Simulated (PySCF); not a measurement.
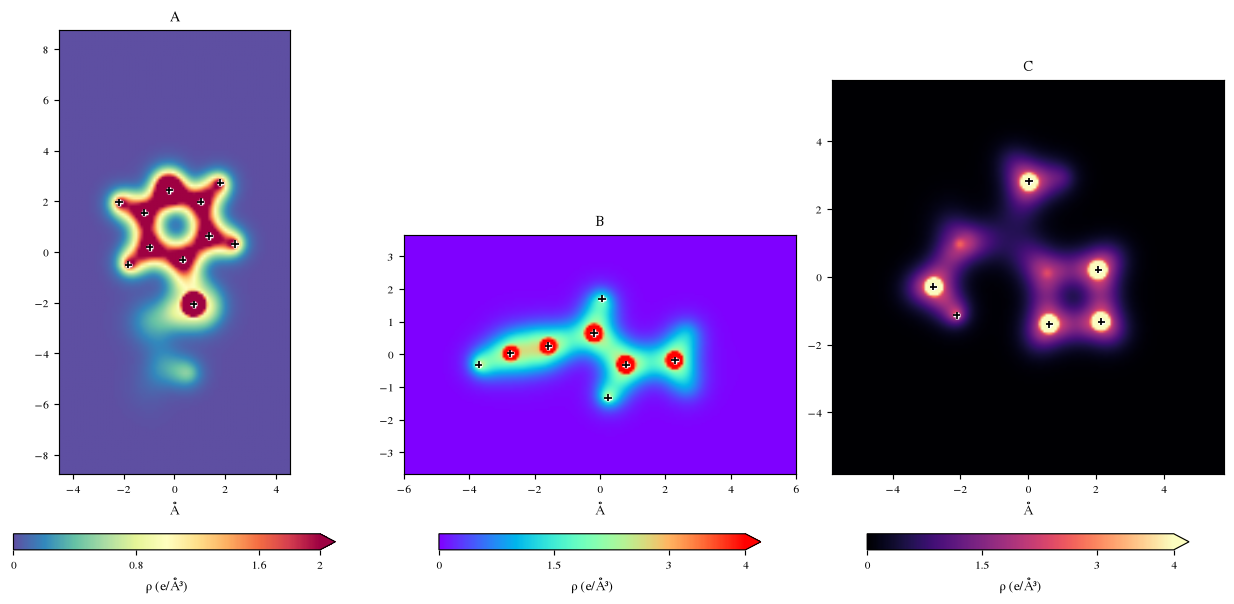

The total electron density of 3 systems, each on a plane through atoms (crosses mark nuclei in the plane).

Computed with PySCF 2.14.0, PBE0/pcSseg-1, SCF density, gas phase, non-relativistic.

System 1: C₅H₈B (charge −1), the plane of atoms C4, C3 and H12. Geometry: GFN2-xTB, normal-mode sample at 600 K.

```xyz
14

B    -2.2882   -0.1679    0.3553
C    -1.1774    0.4276   -0.7705
C     0.2223   -0.0536   -0.5218
C     1.2702    0.5588    0.1479
C     2.4653   -0.2166    0.4577
C     3.6110   -0.6270    0.4331
H    -1.9793    0.4719    1.5327
H    -3.2734    0.2547   -0.1752
H    -2.3308   -1.4280    0.5608
H    -1.3012    1.5159   -0.8913
H    -1.5338   -0.0546   -1.7357
H     0.5981   -1.1030   -0.8100
H     1.1126    1.4925    0.6904
H     4.4171   -1.2481    0.6560
```

System 2: C₇H₁₃OP, the plane of atoms C7, C8 and C9. Geometry: GFN2-xTB.

```xyz
22

C     2.3792   -1.5229    0.4536
C     2.0705   -0.0734    0.6835
O     2.5141    0.5783    1.5929
P     0.9631    0.6910   -0.6168
C     0.8651    2.3842    0.1042
C    -0.6301    0.0244    0.1044
C    -1.9043    0.6619   -0.4825
C    -2.4942   -0.7411   -0.6758
C    -1.1129   -1.3494   -0.3952
H     3.0433   -1.5868   -0.4082
H     1.4690   -2.0674    0.2128
H     2.8696   -1.9588    1.3211
H     1.7735    2.9248   -0.1562
H     0.0092    2.9047   -0.3217
H     0.7791    2.3321    1.1887
H    -0.5966    0.0900    1.1957
H    -2.4527    1.3310    0.1774
H    -1.7189    1.1684   -1.4293
H    -3.2291   -0.9983    0.0844
H    -2.9137   -0.9480   -1.6577
H    -0.6060   -1.6645   -1.3066
H    -1.0874   -2.1609    0.3304
```

System 3: C₇H₇NP₂ (SMILES C=C/P=P/c1ccncc1), the plane of atoms C6, C7 and N8. Geometry: GFN2-xTB.

```yaml
atoms:
  - { symbol: C, position_ang: [4.5239, 0.0043, 0.0386] }
  - { symbol: C, position_ang: [3.3212, -0.4564, -0.2902] }
  - { symbol: P, position_ang: [1.8212, 0.2183, 0.4508] }
  - { symbol: P, position_ang: [0.4759, -0.8971, -0.6012] }
  - { symbol: C, position_ang: [-1.0806, -0.2502, 0.0825] }
  - { symbol: C, position_ang: [-1.2657, 1.0663, 0.5025] }
  - { symbol: C, position_ang: [-2.5089, 1.4419, 0.9792] }
  - { symbol: N, position_ang: [-3.5464, 0.6238, 1.0451] }
  - { symbol: C, position_ang: [-3.3777, -0.6224, 0.6375] }
  - { symbol: C, position_ang: [-2.1778, -1.1095, 0.1484] }
  - { symbol: H, position_ang: [5.4269, -0.3871, -0.4018] }
  - { symbol: H, position_ang: [4.6468, 0.7948, 0.7611] }
  - { symbol: H, position_ang: [3.2180, -1.2515, -1.0187] }
  - { symbol: H, position_ang: [-0.4547, 1.7793, 0.4550] }
  - { symbol: H, position_ang: [-2.6897, 2.4529, 1.3217] }
  - { symbol: H, position_ang: [-4.2516, -1.2580, 0.7015] }
  - { symbol: H, position_ang: [-2.0878, -2.1374, -0.1724] }
```

### Match each panel to its system.

Panel A is system 3, C₇H₇NP₂: the plane holds P, C, N and H. C–N (1.32 Å): the density is about 2.5 e/Å³ at the midpoint. Panel B is system 1, C₅H₈B: the plane holds C and H. C–C (1.22 Å): ρ at the midpoint is about 2.6 e/Å³. Panel C is system 2, C₇H₁₃OP: the plane holds C and H.

Timing: 3 timed runs behind this (PBE0/pcSseg-1 NMR shielding; inputs of 14 to 22 atoms) took 15 to 68 s of wall time each, on one thread of Arm Neoverse V1 or Arm Neoverse V2. The hosts were shared, so the times are rough.
